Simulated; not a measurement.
**Cr(100) / 1 layer LiF / Pd(100): current against voltage**

Wanted: I(V), the biased transmission and the potential profile of Cr(100) / 1 layer LiF / Pd(100).

Calculated with an electronic-structure code; plane-wave DFT, PBE+D3(BJ), PAW files; relaxation of a short slab with its lowest layers held; PAW set soft_1, in the first sound run; inputs show where later runs differ.

## (1) The structure

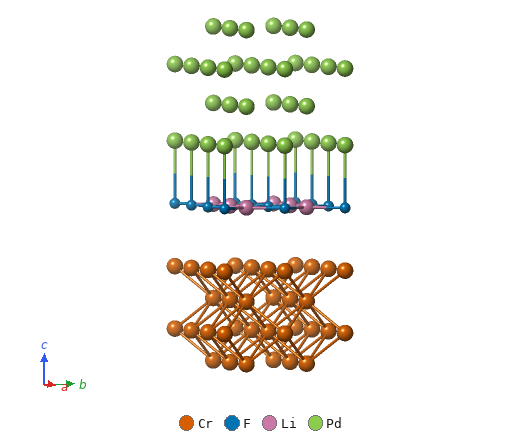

The starting structure, seen from the side, with the c axis up (chromium orange, fluorine blue, lithium pink, palladium green). 3×2×1 cells are drawn. Some periodic images of atoms are drawn too.

The cell holds 10 atoms: 4 Cr, 1 F, 1 Li and 4 Pd. Its edges and angles: a = 2.884 Å, b = 2.884 Å, c = 30.433 Å, α = 90.0°, β = 90.0°, γ = 90.0°. It derives from LiF and Cr and Pd. Vacuum lies along c.

## (2) Relaxing the junction's middle

The distances at the junction aren't known in advance. A short slab of four layers a side finds them cheaply; its lowest layers are held. D3(BJ) dispersion is added in case the barrier binds weakly; it also acts between the metal's atoms, where it tends to overbind.

input.yaml

```yaml
crystal:
  lattice:
    - [2.8839, 0.0, 0.0]
    - [0.0, 2.8839, 0.0]
    - [0.0, 0.0, 30.4332605732]
  atoms:
    - { symbol: Cr, position: [0.5, 0.5, 0.1971527167] }
    - { symbol: Cr, position: [0.0, 0.0, 0.2445334433] }
    - { symbol: Cr, position: [0.5, 0.5, 0.29191417] }
    - { symbol: Cr, position: [0.0, 0.0, 0.3392948966] }
    - { symbol: F, position: [0.0, 0.0, 0.4345853764] }
    - { symbol: Li, position: [0.5, 0.5, 0.4345853764] }
    - { symbol: Pd, position: [0.0, 0.0, 0.5298758561] }
    - { symbol: Pd, position: [0.5, 0.5, 0.5880075457] }
    - { symbol: Pd, position: [0.0, 0.0, 0.6461392353] }
    - { symbol: Pd, position: [0.5, 0.5, 0.704270925] }
kpoints:
  mp_grid: { grid: [9, 9, 1] }
hamiltonian:
  xc: pbe
  dispersion: d3bj
  pseudopotentials: { kind: paw, paw: { folder: soft_1 } }
scf:
  occupations: { method: fermi_dirac, width: 0.1 }
relax:
  f_tol: 0.03
  max_steps: 80
  constraints: [{ sites: [0, 1] }]
output:
  write_potential: true
  write_density: true
  volumetric_format: npy
```

Started as:

```console
dft run input.yaml --threads 4 --pin off --max-ram 15360MiB --backend cpu --events-out ev --progress --plain --runs-dir out
```

Numbers of over 12 decimals in the logs are rounded to 6 here.

What it wrote:

```text
Engine: dft, aarch64-unknown-linux-gnu
Pseudopotentials: kind: paw
Pseudopotential: Cr, paw, valence charge 14, recommended cutoff 420 eV (normal), soft_1/Cr.paw
Pseudopotential: F, paw, valence charge 7, recommended cutoff 420 eV (normal), soft_1/F.paw
Pseudopotential: Li, paw, valence charge 3, recommended cutoff 420 eV (normal), soft_1/Li.paw
Pseudopotential: Pd, paw, valence charge 18, recommended cutoff 420 eV (normal), soft_1/Pd.paw
Functional definition: PBE
  parameter kappa = 0.804
  parameter beta = 0.066725
  exchange = pbe_x(kappa = kappa, mu = beta*pi^2/3)
  correlation = pbe_c(beta = beta)
Crystal: 10 atoms, lattice volume = 253.110 Å³
Basis set: ecut = 420 eV, 4929 PW (Γ), exchange–correlation on 40×40×432 points (8 copies of the dense FFT grid, shifted against one another)
Bands: 83, of which v1, the nominal top of the filled ones, is band 69 counted from 1 (68 counted from 0)
Symmetry: 8 space group operations
Space group: P4mm (ITA 99), of the structure as read, at distance tolerance 6.3e-5 Å
k-points: 15 of 81
Non-local potential: Cr, projectors of the file, l = 0: 3, l = 1: 2, l = 2: 3, l = 3: 1
Non-local potential: F, projectors of the file, l = 0: 2, l = 1: 2, l = 2: 1
Non-local potential: Li, projectors of the file, l = 0: 3, l = 1: 2, l = 2: 1
Non-local potential: Pd, projectors of the file, l = 0: 2, l = 1: 2, l = 2: 2, l = 3: 1
PAW form: soft (Blöchl's): semilocal exchange-correlation on the pseudo side does not see the compensation charge
PAW one-centre angular grid: Cr, 590 points (default); XC on 64 Gauss nodes
PAW one-centre angular grid: F, 110 points (default); XC on 64 Gauss nodes
PAW one-centre angular grid: Li, 110 points (default); XC on 96 Gauss nodes
PAW one-centre angular grid: Pd, 590 points (default); XC on 64 Gauss nodes
Initial density: superposition of atomic densities (neutral atoms: chi_scale 0, normalization atom)
Initial wavefunctions: pseudopotential atomic-orbital guess
Functional: x = pbe(κ = 0.804, μ = 0.219515), c = pbe(β = 0.066725)
SCF iter   1: F=—  HF=-42444.938359 eV  |F-HF|=—  |Δ(HF+E_count)|=         —  Δρ=2.72e-1  dr2=6.53e3  ethr=3.10e-3  ⟨swp⟩=7.5  Hψ=4783  notcnv=0
preconditioner: auto → LDOS  [metal: Δε(μ)=0.014 eV  Ē_g=4.397 eV  σ=0.100 eV  W_gap=0.04  n_scr=66 (ndim 8)  ℏωp=19.5 eV  f_vac=0.394  D(μ)=20.28/eV (n_scr^D=244)  β→1.0]
SCF iter   2: F=—  HF=-42440.143817 eV  |F-HF|=—  |Δ(HF+E_count)|=    4.79e0  Δρ=2.16e-1  dr2=2.03e2  ethr=3.10e-3  ⟨swp⟩=3.8  Hψ=3693  notcnv=0
SCF iter   3: F=—  HF=-42417.079883 eV  |F-HF|=—  |Δ(HF+E_count)|=    2.31e1  Δρ=5.10e-2  dr2=6.14e1  ethr=3.10e-3  ⟨swp⟩=3.1  Hψ=3292  notcnv=0  defer=5
SCF iter   4: F=—  HF=-42416.660492 eV  |F-HF|=—  |Δ(HF+E_count)|=   4.19e-1  Δρ=1.49e-2  dr2=3.88e0  ethr=3.10e-3  ⟨swp⟩=2.3  Hψ=2127  notcnv=0  defer=1
SCF iter   5: F=—  HF=-42416.689782 eV  |F-HF|=—  |Δ(HF+E_count)|=   2.93e-2  Δρ=4.30e-3  dr2=5.96e-1  ethr=2.81e-3  ⟨swp⟩=2.0  Hψ=1370  notcnv=0  defer=1
SCF iter   6: F=—  HF=-42416.695132 eV  |F-HF|=—  |Δ(HF+E_count)|=   5.35e-3  Δρ=2.36e-3  dr2=2.00e-2  ethr=4.32e-4  ⟨swp⟩=2.0  Hψ=1596  notcnv=0  defer=1
SCF iter   7: F=—  HF=-42416.695098 eV  |F-HF|=—  |Δ(HF+E_count)|=   3.36e-5  Δρ=9.33e-4  dr2=5.24e-3  ethr=1.45e-5  ⟨swp⟩=2.0  Hψ=1719  notcnv=0  defer=1
SCF iter   8: F=—  HF=-42416.695567 eV  |F-HF|=—  |Δ(HF+E_count)|=   4.69e-4  Δρ=5.30e-4  dr2=2.33e-3  ethr=3.80e-6  ⟨swp⟩=1.5  Hψ=1442  notcnv=0  defer=1
SCF iter   9: F=—  HF=-42416.695586 eV  |F-HF|=—  |Δ(HF+E_count)|=   1.94e-5  Δρ=2.00e-4  dr2=1.51e-4  ethr=1.69e-6  ⟨swp⟩=1.5  Hψ=1311  notcnv=0  defer=1
SCF iter  10: F=—  HF=-42416.695607 eV  |F-HF|=—  |Δ(HF+E_count)|=   2.04e-5  Δρ=8.84e-5  dr2=4.86e-5  ethr=1.09e-7  ⟨swp⟩=2.0  Hψ=1730  notcnv=0  defer=1
SCF iter  11: F=-42416.695607 eV  HF=-42416.695612 eV  |F-HF|=5.68e-6  |Δ(HF+E_count)|=   5.74e-6  Δρ=4.87e-5  dr2=8.44e-6  ethr=1.63e-8  ⟨swp⟩=11.6  Hψ=11254  notcnv=0
SCF 1 converged in 11 iterations: F = -42416.695607 eV  dr2 = 8.44e-6
  greatest PAW one-centre occupation: 1.000 electrons in one spin orbital (limit 2), on the Cr atom at site 1 (counted from 0), in its partial waves of l = 0
relax step   1: F+E_penalty+E_count = -42416.69560680 eV  Δ(F+E_penalty+E_count) = +0.000e0 eV  max|allowed force component| = 1.233e0 eV/Å  Δτ_max = 0.0000 Å  (11 SCF iters, dr2 threshold 2.25e-5 eV, accepted)
Initial density: handed on by an earlier stage of this run
Initial wavefunctions: those handed on with the density
iter 1 solved again at ethr=4.64e-4 eV; its pass at ethr=3.10e-3 eV (dr2=6.41e-1 eV) is discarded
SCF iter   1: F=—  HF=-42416.994533 eV  |F-HF|=—  |Δ(HF+E_count)|=         —  Δρ=1.24e-2  dr2=6.42e-1  ethr=4.64e-4  ⟨swp⟩=1.0  Hψ=4475  notcnv=0  defer=1
preconditioner: auto → LDOS  [metal: Δε(μ)=0.013 eV  Ē_g=4.475 eV  σ=0.100 eV  W_gap=0.03  n_scr=66 (ndim 8)  ℏωp=19.8 eV  f_vac=0.399  D(μ)=14.97/eV (n_scr^D=166)  β→1.0]
SCF iter   2: F=—  HF=-42416.991520 eV  |F-HF|=—  |Δ(HF+E_count)|=   3.01e-3  Δρ=1.33e-2  dr2=6.93e-1  ethr=4.64e-4  ⟨swp⟩=2.3  Hψ=2045  notcnv=0  defer=1
SCF iter   3: F=—  HF=-42416.921892 eV  |F-HF|=—  |Δ(HF+E_count)|=   6.96e-2  Δρ=4.28e-3  dr2=8.61e-2  ethr=4.64e-4  ⟨swp⟩=2.0  Hψ=1971  notcnv=0  defer=1
SCF iter   4: F=—  HF=-42416.918370 eV  |F-HF|=—  |Δ(HF+E_count)|=   3.52e-3  Δρ=7.66e-4  dr2=6.71e-3  ethr=6.24e-5  ⟨swp⟩=1.1  Hψ=1363  notcnv=0  defer=1
SCF iter   5: F=—  HF=-42416.918418 eV  |F-HF|=—  |Δ(HF+E_count)|=   4.84e-5  Δρ=5.65e-4  dr2=9.69e-4  ethr=4.86e-6  ⟨swp⟩=2.0  Hψ=1718  notcnv=0  defer=1
SCF iter   6: F=—  HF=-42416.918369 eV  |F-HF|=—  |Δ(HF+E_count)|=   4.94e-5  Δρ=1.24e-4  dr2=5.06e-5  ethr=6.88e-8  ⟨swp⟩=11.2  Hψ=11663  notcnv=0
SCF iter   7: F=-42416.918366 eV  HF=-42416.918375 eV  |F-HF|=9.41e-6  |Δ(HF+E_count)|=   6.71e-6  Δρ=5.93e-5  dr2=1.84e-5  ethr=3.66e-8  ⟨swp⟩=11.4  Hψ=11155  notcnv=0
SCF 2 converged in 7 iterations: F = -42416.918366 eV  dr2 = 1.84e-5
  greatest PAW one-centre occupation: 1.000 electrons in one spin orbital (limit 2), on the Cr atom at site 2 (counted from 0), in its partial waves of l = 0
relax step   2: F+E_penalty+E_count = -42416.91836607 eV  Δ(F+E_penalty+E_count) = -2.228e-1 eV  max|allowed force component| = 7.994e-1 eV/Å  Δτ_max = 0.1943 Å  (7 SCF iters, dr2 threshold 9.50e-5 eV, accepted)
iter 1 solved again at ethr=1.84e-3 eV; its pass at ethr=3.10e-3 eV (dr2=2.54e0 eV) is discarded
SCF iter   1: F=—  HF=-42417.124367 eV  |F-HF|=—  |Δ(HF+E_count)|=         —  Δρ=1.45e-2  dr2=2.58e0  ethr=1.84e-3  ⟨swp⟩=1.0  Hψ=4228  notcnv=0
[...]
SCF 3 converged in 6 iterations: F = -42417.054218 eV  dr2 = 3.64e-5
relax step   3: F+E_penalty+E_count = -42417.05421788 eV  Δ(F+E_penalty+E_count) = -1.359e-1 eV  max|allowed force component| = 5.177e-1 eV/Å  Δτ_max = 0.1947 Å  (6 SCF iters, dr2 threshold 3.99e-5 eV, accepted)
[... from here on, the SCF cycles and remarks between the steps are left out ...]
relax step   4: F+E_penalty+E_count = -42417.17577908 eV  Δ(F+E_penalty+E_count) = -1.216e-1 eV  max|allowed force component| = 5.207e-1 eV/Å  Δτ_max = 0.1953 Å  (7 SCF iters, dr2 threshold 1.00e-4 eV, accepted)
relax step   5: F+E_penalty+E_count = -42417.29005394 eV  Δ(F+E_penalty+E_count) = -1.143e-1 eV  max|allowed force component| = 2.864e-1 eV/Å  Δτ_max = 0.1948 Å  (7 SCF iters, dr2 threshold 1.00e-4 eV, accepted)
relax step   6: F+E_penalty+E_count = -42417.38756125 eV  Δ(F+E_penalty+E_count) = -9.751e-2 eV  max|allowed force component| = 2.804e-1 eV/Å  Δτ_max = 0.1949 Å  (9 SCF iters, dr2 threshold 2.48e-5 eV, accepted)
relax step   7: F+E_penalty+E_count = -42417.47044352 eV  Δ(F+E_penalty+E_count) = -8.288e-2 eV  max|allowed force component| = 1.131e-1 eV/Å  Δτ_max = 0.1951 Å  (9 SCF iters, dr2 threshold 2.38e-5 eV, accepted)
relax step   8: F+E_penalty+E_count = -42417.53986533 eV  Δ(F+E_penalty+E_count) = -6.942e-2 eV  max|allowed force component| = 9.463e-2 eV/Å  Δτ_max = 0.1945 Å  (10 SCF iters, dr2 threshold 2.08e-6 eV, accepted)
relax step   9: F+E_penalty+E_count = -42417.58629684 eV  Δ(F+E_penalty+E_count) = -4.643e-2 eV  max|allowed force component| = 6.013e-2 eV/Å  Δτ_max = 0.1943 Å  (10 SCF iters, dr2 threshold 1.46e-6 eV, accepted)
relax step  10: F+E_penalty+E_count = -42417.61005943 eV  Δ(F+E_penalty+E_count) = -2.376e-2 eV  max|allowed force component| = 2.166e-1 eV/Å  Δτ_max = 0.1945 Å  (10 SCF iters, dr2 threshold 1.46e-6 eV, accepted)
relax step  11: F+E_penalty+E_count = -42417.61377667 eV  Δ(F+E_penalty+E_count) = -3.717e-3 eV  max|allowed force component| = 3.790e-2 eV/Å  Δτ_max = 0.0947 Å  (8 SCF iters, dr2 threshold 1.89e-5 eV, accepted)
SCF iter   1: F=—  HF=-42417.614860 eV  |F-HF|=—  |Δ(HF+E_count)|=         —  Δρ=1.64e-3  dr2=2.20e-2  ethr=1.72e-4  ⟨swp⟩=2.3  Hψ=2132  notcnv=0  defer=1
preconditioner: auto → LDOS  [metal: Δε(μ)=0.012 eV  Ē_g=4.777 eV  σ=0.100 eV  W_gap=0.03  n_scr=66 (ndim 8)  ℏωp=19.8 eV  f_vac=0.429  D(μ)=15.33/eV (n_scr^D=176)  β→1.0]
SCF iter   2: F=—  HF=-42417.614510 eV  |F-HF|=—  |Δ(HF+E_count)|=   3.50e-4  Δρ=9.82e-4  dr2=5.27e-3  ethr=1.59e-5  ⟨swp⟩=1.7  Hψ=1536  notcnv=0  defer=1
SCF iter   3: F=—  HF=-42417.614223 eV  |F-HF|=—  |Δ(HF+E_count)|=   2.87e-4  Δρ=6.01e-4  dr2=1.75e-3  ethr=3.82e-6  ⟨swp⟩=2.0  Hψ=1728  notcnv=0  defer=1
SCF iter   4: F=—  HF=-42417.614130 eV  |F-HF|=—  |Δ(HF+E_count)|=   9.33e-5  Δρ=1.12e-4  dr2=6.12e-5  ethr=1.27e-6  ⟨swp⟩=1.7  Hψ=1295  notcnv=0  defer=1
SCF iter   5: F=—  HF=-42417.614104 eV  |F-HF|=—  |Δ(HF+E_count)|=   2.58e-5  Δρ=2.87e-5  dr2=3.01e-6  ethr=4.43e-8  ⟨swp⟩=2.5  Hψ=1809  notcnv=0  defer=1
SCF iter   6: F=—  HF=-42417.614106 eV  |F-HF|=—  |Δ(HF+E_count)|=   1.27e-6  Δρ=1.78e-5  dr2=1.23e-6  ethr=2.18e-9  ⟨swp⟩=2.0  Hψ=1948  notcnv=0  defer=1
SCF iter   7: F=—  HF=-42417.614106 eV  |F-HF|=—  |Δ(HF+E_count)|=   3.96e-7  Δρ=1.08e-5  dr2=5.07e-7  ethr=8.92e-10  ⟨swp⟩=1.4  Hψ=1320  notcnv=0  defer=1
SCF iter   8: F=—  HF=-42417.614106 eV  |F-HF|=—  |Δ(HF+E_count)|=   1.39e-7  Δρ=5.33e-6  dr2=1.67e-7  ethr=3.67e-10  ⟨swp⟩=1.9  Hψ=1564  notcnv=0  defer=1
SCF iter   9: F=-42417.614106 eV  HF=-42417.614106 eV  |F-HF|=1.43e-9  |Δ(HF+E_count)|=   4.67e-8  Δρ=2.26e-6  dr2=2.86e-8  ethr=7.25e-11  ⟨swp⟩=9.5  Hψ=8268  notcnv=0
SCF 12 converged in 9 iterations: F = -42417.614106 eV  dr2 = 2.86e-8
relax step  12: F+E_penalty+E_count = -42417.61410624 eV  Δ(F+E_penalty+E_count) = -3.296e-4 eV  max|allowed force component| = 7.510e-3 eV/Å  Δτ_max = 0.0113 Å  (9 SCF iters, accepted)
NSCF: frozen V_eff on 15 k-points
the band table was solved once a step of the walk had ended and its energy, with any forces and stress, was formed, with the checks that follow a solve (5076 applications of the Hamiltonian). They found nothing against the state; the energy, forces and stress were not computed again (output.eigenvalues in the input reference)
WARN: The output density's exchange-correlation potential varies sharply where the density is thin. Do not read a vacuum level from v_tot or v_xc, or from such a field of the output density. On a cell that repeats whose density bears no net charge and no dipole along the vacuum's axis use v_es (v_loc + v_h of the components); under efield.dipole_correction with no amplitude use v_es + v_field, which holds any externa [...]
SCF converged after 9 iterations
Free energy (F): -42417.614106 eV
Harris-Foulkes:  -42417.614106 eV  (|F-HF|=1.43e-9)
Internal energy: -42417.122428 eV  (E = F + TS)
E sigma→0 (E₀):  -42417.368267 eV
Entropy (-TS):   -0.491678 eV (-49.168 meV/atom)
Fermi energy:    6.277331 eV
--- Per-component energies (eV) ---
  E_band       = -2912.962655
  E_kinetic    = 3215.289954
  E_local      = -224107.154734  (includes V_loc(G=0)·N_el)
  E_nonlocal   = 1724.348395
  E_hartree    = 110265.884502
  E_xc         = -1098.202874
  E_vxc        = -1393.511792  (∫ρ·V_xc dr)
  E_paw        = -20351.154343  (= ΣΔE_a)
  E_vpaw       = -2883.715444  (= ΣTr[D̂ρ^β])
  E_aug_tail   = 0.005156  (compensation charges beyond the density's cutoff)
  E_ewald      = 87937.633032
  E_disp       = -3.771516  (pairwise vdW)
  E_smearing   = -0.491678  (= −TS)
  E_closure    = -0.000000  (closes the sum)
  Σ components = -42417.614106   (vs F -42417.614106, Δ=0.00e0)
--- Forces (eV/Å), atoms counted from 1 ---
  atom   1  Cr    -0.00000000     0.00000000     1.76102740
  atom   2  Cr    -0.00000000     0.00000000    -1.76815391
  atom   3  Cr     0.00000000     0.00000000     0.00751000
  atom   4  Cr     0.00000000     0.00000000    -0.00691375
  atom   5  F      0.00000000     0.00000000     0.00603813
  atom   6  Li    -0.00000000     0.00000000    -0.00139722
  atom   7  Pd     0.00000000     0.00000000     0.00171691
  atom   8  Pd     0.00000000     0.00000000     0.00226362
  atom   9  Pd    -0.00000000     0.00000000    -0.00207570
  atom  10  Pd    -0.00000000     0.00000000    -0.00007756
  max |Σ_I F_I| component: 6.21e-5 eV/Å
--- Band table (eV; the first three rows and the last of 15) ---
  k-point 0: bands = [... 65 lower, 5.9135, 5.9308, 6.0302, 6.0302, 6.1259, 6.2173, 6.3115, 6.3115, ... 10 higher]
  k-point 1: bands = [... 65 lower, 5.7621, 5.9043, 6.0667, 6.1172, 6.1450, 6.1636, 6.3216, 6.3777, ... 10 higher]
  k-point 2: bands = [... 65 lower, 5.6868, 5.8028, 6.0722, 6.1417, 6.1854, 6.2455, 6.3884, 6.7019, ... 10 higher]
  k-point 14: bands = [... 65 lower, 6.3302, 6.4819, 7.1236, 7.2230, 7.3395, 7.4898, 7.5859, 7.7074, ... 10 higher]
--- Relaxed structure (12 steps of the walk, 12 accepted, 0 SCFs on fresh bases) ---
  F+E_penalty+E_count = -42417.61410624 eV   max|allowed force component| = 7.510e-3 eV/Å
  atoms:
    - { symbol: Cr, position: [0.5, 0.5, 0.1971527167] }
    - { symbol: Cr, position: [0.0, 0.0, 0.244533] }
    - { symbol: Cr, position: [0.5, 0.5, 0.292763] }
    - { symbol: Cr, position: [0, 0.0, 0.333711] }
    - { symbol: F, position: [0, 0.0, 0.398596] }
    - { symbol: Li, position: [0.5, 0.5, 0.419425] }
    - { symbol: Pd, position: [0, 0.0, 0.491038] }
    - { symbol: Pd, position: [0.5, 0.5, 0.550513] }
    - { symbol: Pd, position: [0, 0.0, 0.609868] }
    - { symbol: Pd, position: [0.5, 0.5, 0.669072] }
```

The job ended after 2.1 min (4 threads of Arm Neoverse V1, shared host; peak memory 0.88 GiB; 8.1 min of CPU time).

This run has no spin polarisation, although Cr can carry a moment.

Step by step:

| step | energy less that of the first step (eV) | largest force component (eV/Å) |
| --- | --- | --- |
| 1 | 0.0000 | 1.2329 |
| 2 | -0.2228 | 0.7994 |
| 3 | -0.3586 | 0.5177 |
| 4 | -0.4802 | 0.5207 |
| 5 | -0.5944 | 0.2864 |
| 6 | -0.6920 | 0.2804 |
| 7 | -0.7748 | 0.1131 |
| 8 | -0.8443 | 0.0946 |
| 9 | -0.8907 | 0.0601 |
| 10 | -0.9145 | 0.2166 |
| 11 | -0.9182 | 0.0379 |
| 12 | -0.9185 | 0.0075 |

The run keeps the 8 symmetry operations that it works with, so distortions that break them were not tested.

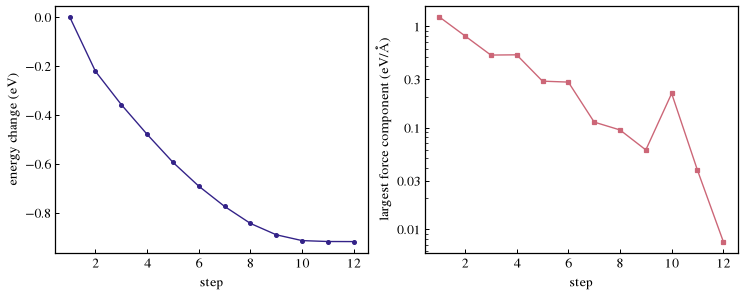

Energy and largest force along the relaxation.

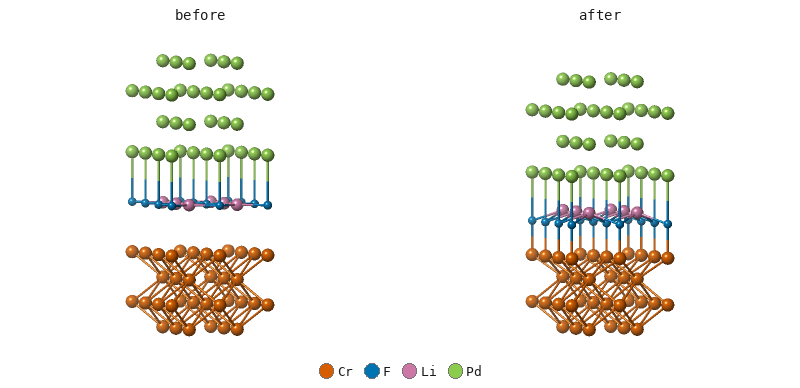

Before and after, at one scale.

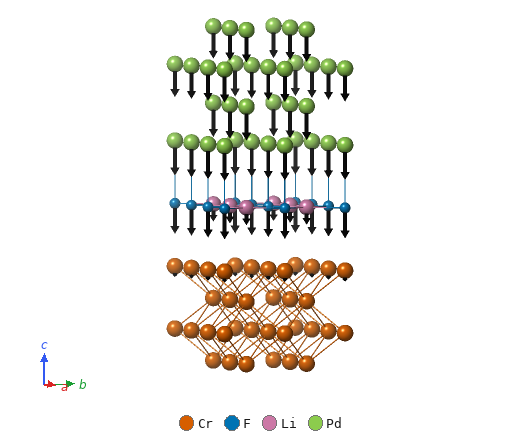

Displacements in the relaxation, exaggerated; the longest in the cell stands for 1.18 Å. 3×2×1 cells are drawn. Some periodic images of atoms are drawn too.

The atoms that moved most (Å):

| atom | dx | dy | dz | length |
| --- | --- | --- | --- | --- |
| Pd7 | 0.000 | 0.000 | -1.182 | 1.182 |
| Pd8 | 0.000 | 0.000 | -1.141 | 1.141 |
| Pd9 | 0.000 | 0.000 | -1.104 | 1.104 |
| F5 | 0.000 | 0.000 | -1.095 | 1.095 |
| Pd10 | 0.000 | 0.000 | -1.071 | 1.071 |
| Li6 | 0.000 | 0.000 | -0.461 | 0.461 |
| Cr4 | 0.000 | 0.000 | -0.170 | 0.170 |
| Cr3 | 0.000 | 0.000 | 0.026 | 0.026 |

Final coordinates:

```cif
data_structure
_symmetry_space_group_name_H-M 'P 1'
_symmetry_Int_Tables_number 1
_cell_length_a 2.8839
_cell_length_b 2.8839
_cell_length_c 30.4333
_cell_angle_alpha 90.000
_cell_angle_beta 90.000
_cell_angle_gamma 90.000
_cell_volume 253.11
loop_
_atom_site_label
_atom_site_type_symbol
_atom_site_fract_x
_atom_site_fract_y
_atom_site_fract_z
_atom_site_occupancy
Cr1 Cr 0.50000 0.50000 0.19715 1
Cr2 Cr 0.00000 0.00000 0.24453 1
Cr3 Cr 0.50000 0.50000 0.29276 1
Cr4 Cr 0.00000 0.00000 0.33371 1
F5 F 0.00000 0.00000 0.39860 1
Li6 Li 0.50000 0.50000 0.41942 1
Pd7 Pd 0.00000 0.00000 0.49104 1
Pd8 Pd 0.50000 0.50000 0.55051 1
Pd9 Pd 0.00000 0.00000 0.60987 1
Pd10 Pd 0.50000 0.50000 0.66907 1
```

Numbers from this step:

```yaml
free_energy: -42417.6141 eV
energy_at_zero_smearing: -42417.3683 eV
fermi_energy: 6.277 eV
```

One spacing between layers goes from 2.90 Å at the start to 1.97 Å. The largest force component on a free atom ends at 0.0075 eV/Å, under the tolerance of 0.03, after 12 steps.

[end of part 1 of 2]

[Logs are printed without paths, hosts, clocks, repeated set-up lines and the standing remarks that a program may print on its own settings, such as how far it seeks lower states.]

[Hosts, paths, dates, database ids (printed as entryN), source tags and the programs' standing remarks are cut or masked in the printed files.]
